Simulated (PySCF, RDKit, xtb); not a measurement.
**CH2BBr: a search for the lowest isomer**

Given the formula CH2BBr and nothing else, which arrangement of the atoms is the most stable in the gas at 298.15 K, and what are its properties?

Plan: many cheap relaxations first (GFN2-xTB), then density-functional screening, relaxation at B3LYP/6-31G*, vibrations (at GFN2-xTB) and a final energy. The numbers are computed, not measured.

1 further run of the same task is left out (set aside as unsound or not needed).

## (1) Possible bonding patterns

A program enumerates the bonding patterns with one Lewis structure each (two rings at most, one unusual centre or charged pair), with their diastereomers. O–O, O–halogen and N–halogen bonds and N–N–N chains are not drawn. That gives 6 candidates.

```
label         SMILES     spin
 c040  [BH2-]=[C+]Br  singlet
 c121  [CH+]=[BH-]Br  singlet
 c177          B=CBr  singlet
 c482         [B]CBr  triplet
 c501         [B]CBr  singlet
 c576          C=BBr  singlet
```

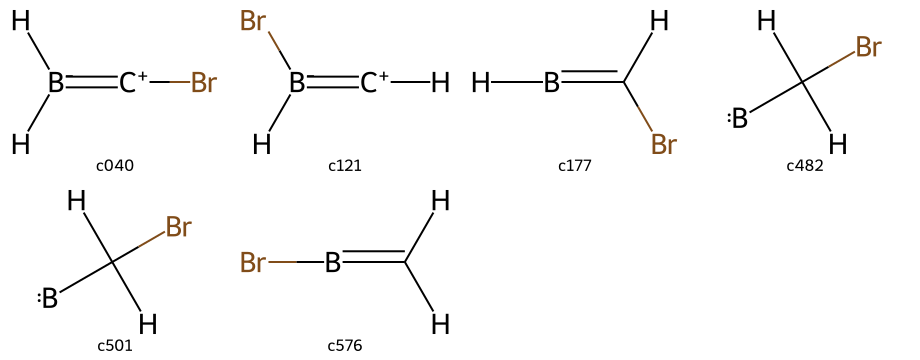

Structural formulas of the candidates.

Candidates are built by distance geometry, with a force field where one applies, in up to four conformers (letters a to d). 16 starts with atoms placed at random are added, to find patterns that the rules miss.

## (2) Search with GFN2-xTB

All 23 starts are relaxed the same way. One of them, c576a (enumerated, embedded by distance geometry and UFF), in full:

start.xyz

```xyz
5
c576a
C     -0.576186     1.956331     1.922367
B     -1.797469     1.898614     2.141415
Br    -3.168143     2.910566     2.552086
H      0.242164     2.702427     1.730950
H     -0.369028     0.944824     1.822320
```

Started as:

```sh
$ xtb start.xyz --gfn 2 --opt
```

Standard output (excerpt; [...] marks lines left out):

```text
* xtb version 6.7.1
[...]
          :  # basis functions                  20          :
[...]
          :  # electrons                        16          :
[...]
          :  Hamiltonian                  GFN2-xTB          :
[...]
          :  net charge                          0          :
          :  unpaired electrons                  0          :
[...]
   *** convergence criteria satisfied after 15 iterations ***
[...]
   *** GEOMETRY OPTIMIZATION CONVERGED AFTER 14 ITERATIONS ***
[...]
   *** convergence criteria satisfied after 3 iterations ***
[...]
         ::                     SUMMARY                     ::
         :::::::::::::::::::::::::::::::::::::::::::::::::::::
         :: total energy              -8.441776687010 Eh    ::
         :: gradient norm              0.000390153721 Eh/a0 ::
         :: HOMO-LUMO gap              3.309089285838 eV    ::
         ::.................................................::
         :: SCC energy                -8.540106939686 Eh    ::
         :: -> isotropic ES            0.029040918815 Eh    ::
         :: -> anisotropic ES          0.001593712151 Eh    ::
         :: -> anisotropic XC         -0.005367880707 Eh    ::
         :: -> dispersion             -0.002126060904 Eh    ::
         :: repulsion energy           0.098330252676 Eh    ::
         :: add. restraining           0.000000000000 Eh    ::
         :: total charge               0.000000000000 e     ::
         :::::::::::::::::::::::::::::::::::::::::::::::::::::
[...]
         8        2.0000           -0.3720980             -10.1253 (HOMO)
         9                         -0.2504912              -6.8162 (LUMO)
[...]
          | TOTAL ENERGY               -8.441776687010 Eh   |
          | GRADIENT NORM               0.000390153721 Eh/α |
          | HOMO-LUMO GAP               3.309089285838 eV   |
           -------------------------------------------------
[...]
```

## (3) Distinct minima at GFN2-xTB

23 of the 23 relaxations converged; the search merged 15 into others by its test of bonds and energy. 8 distinct structures remain:

```
label             start       SMILES after     spin  energy (kcal/mol)           note
 c823  random and drawn              C=BBr  singlet                0.0               
 c234  random and drawn              B=CBr  singlet               27.6               
 c726  random and drawn      [BH2-]=[C+]Br  singlet               46.8               
 c088            random     [CH][B][BrH] ‡  singlet               87.3               
 c795            random    [B][CH2].[Br] ‡  singlet               94.0  loosely bound
 c603            random     [BH][C][BrH] ‡  singlet               97.3               
c482b             drawn    [B][CH2].[Br] ‡  triplet              101.7     fell apart
 c951            random  [C][B][BrH].[H] ‡  singlet              206.5  loosely bound
```

‡ marks the bonded skeleton alone, with all bonds drawn single: no Lewis structure was assigned that passes a check against the bond lengths.

GFN2-xTB has no spin polarisation, so it can't rank spin states and is rough for open shells.

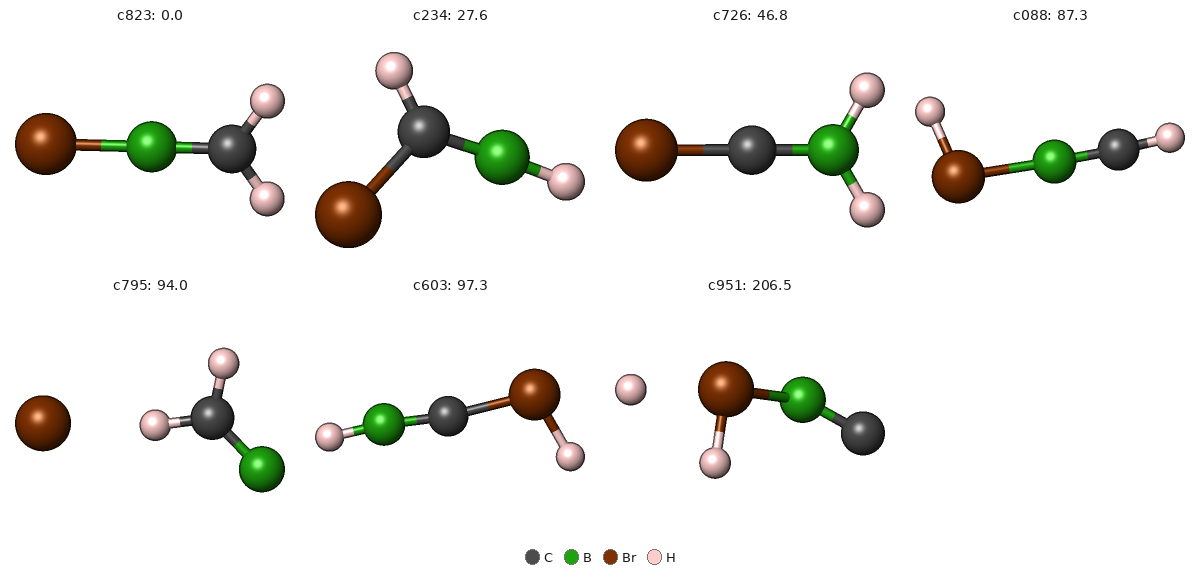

The 7 lowest minima that did not fall apart, with their GFN2-xTB energies in kcal/mol.

## (4) Single points on the low minima

A choice of the minima (the low ones first, few conformers of a pattern, up to a cap) and the lowest that fell apart get a single point at r2SCAN-D4/def2-SVP on the tight-binding geometry, and one at HF/STO-3G for comparison. Some singlets are also tried as triplets at the same geometry (label ending in t). The first, c823:

job.py

```python
# C=BBr
from pyscf import gto, dft

molecule = gto.M(
    atom=[
    ('C', (0.666142, -0.659364, 0.337134)),
    ('B', (0.331544, 0.495564, -0.339491)),
    ('Br', (-0.108638, 2.017814, -1.226711)),
    ('H', (0.183663, -1.612098, 0.191465)),
    ('H', (1.445540, -0.722686, 1.079083)),
],
    basis='def2-svp',
    max_memory=3720,
    verbose=3,
)

mf = dft.RKS(molecule, xc='r2scan')
mf = mf.density_fit(auxbasis='def2-universal-jkfit')
mf.max_cycle = 100
mf.disp = 'd4'
mf.grids.level = 3
mf.conv_tol = 1e-09
mf.kernel()
if not mf.converged:
    mf = mf.newton().run(mf.mo_coeff, mf.mo_occ)

etot = mf.e_tot
print('E = %.10f Eh' % etot)
```

Started as:

```sh
$ OMP_NUM_THREADS=2 python job.py
```

Standard output:

```text
converged SCF energy = -2637.87260780959
E = -2637.8726078096 Eh
```

It took 6.9 s on 2 threads of Arm Neoverse N1, shared host; peak memory 0.33 GiB.

Relative energies in kcal/mol, each column from its lowest structure that stays in one piece:

```
label           SMILES     spin  GFN2-xTB  HF/STO-3G  r2SCAN-D4/def2-SVP
 c823            C=BBr  singlet       0.0        0.0                 0.0
 c234            B=CBr  singlet      27.6       33.6                37.2
c823t            C=BBr  triplet         –          –                60.4
 c726    [BH2-]=[C+]Br  singlet      46.8       50.3                60.9
c234t            B=CBr  triplet         –          –                72.8
c726t    [BH2-]=[C+]Br  triplet         –          –                77.7
c482b  [B][CH2].[Br] ‡  triplet     101.7       97.9                92.9
 c088   [CH][B][BrH] ‡  singlet      87.3      137.1               100.2
```

‡ marks the bonded skeleton alone, with all bonds drawn single: no Lewis structure was assigned that passes a check against the bond lengths.

[end of part 1 of 4]
